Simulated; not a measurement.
# Emission and its phonon sideband

A model of a colour centre with displaced harmonic modes; the modes are chosen for illustration and stand for no material. The left panel shows one vibration and how strongly an electronic transition excites it, the right one the spectrum that follows at 4 K. The transition without any vibration lies at 5.819 eV (dashed).

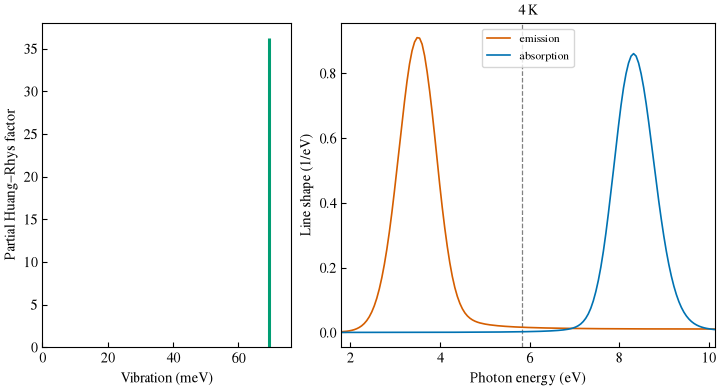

The Huang–Rhys factor is 36.20, the mean number of quanta that the transition leaves behind at low temperature, and the relaxation energy 2.51 eV. At absolute zero the zero-phonon line has a share exp(−36.20) = 1.9 × 10⁻¹⁶ of the line shape, before the factor of the photon energy that emission and absorption add, so the spectrum is all sideband. Emission peaks at 3.487 eV and absorption at 8.320 eV, on either side of the zero-phonon line.

Unless a measurement is named, the values are calculated.

Run time: 0.37 s on 1 thread of Arm Neoverse N1, shared host (sum-sidebands (post-processing)).
